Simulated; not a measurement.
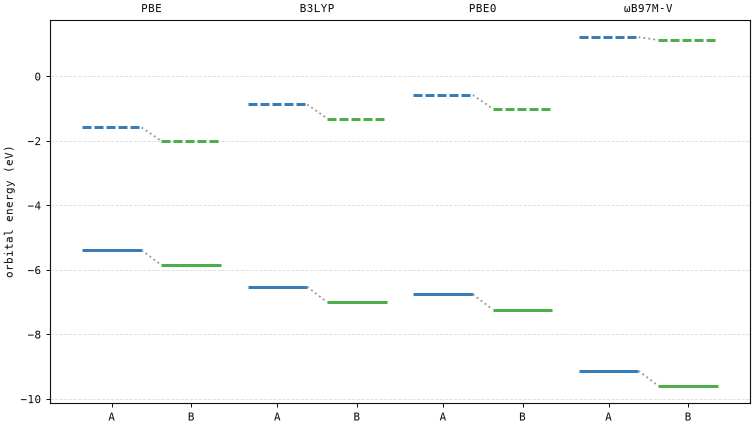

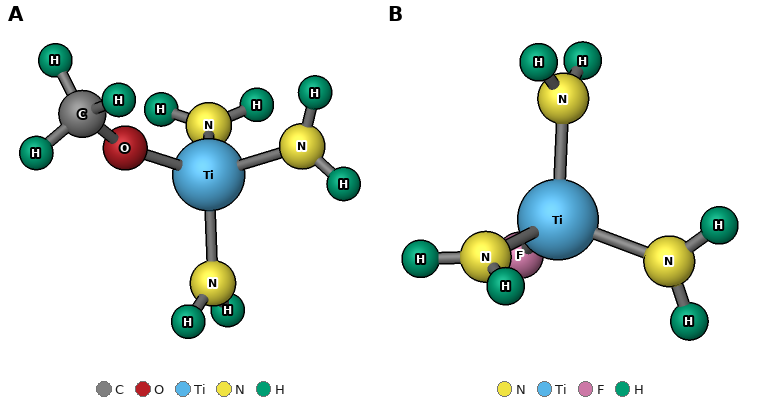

One change: A, CH₉N₃OTi (SMILES C[O][Ti]([NH2])([NH2])[NH2]), becomes B, TiN₃H₆F (SMILES [NH2][Ti]([NH2])([NH2])[F]). CH₃O (bound through O) on Ti is replaced by F. HOMO (solid) and LUMO (dashed) computed in def2-TZVPP at PBE0-D4/def2-TZVP geometries, both minima by their frequencies, gas phase. Empty levels above zero depend strongly on the basis.

**What does the change do to HOMO and LUMO?**

PBE: the HOMO falls by 0.46 eV, the LUMO falls by 0.42 eV, and the separation goes from 3.81 to 3.85 eV. B3LYP: the HOMO falls by 0.48 eV, the LUMO falls by 0.44 eV, and the separation goes from 5.65 to 5.70 eV. PBE0: the HOMO falls by 0.47 eV, the LUMO falls by 0.42 eV, and the separation goes from 6.18 to 6.23 eV. ωB97M-V: the HOMO falls by 0.46 eV, the LUMO falls by 0.09 eV, and the separation goes from 10.34 to 10.72 eV.

**Do the functionals agree on the effect?**

They agree on the direction for both levels; the HOMO shift lies between −0.48 and −0.46 eV and the LUMO shift between −0.44 and −0.09 eV, while the separations themselves differ by up to 6.9 eV between functionals.

Known limits of this run: one conformer of each flexible molecule.
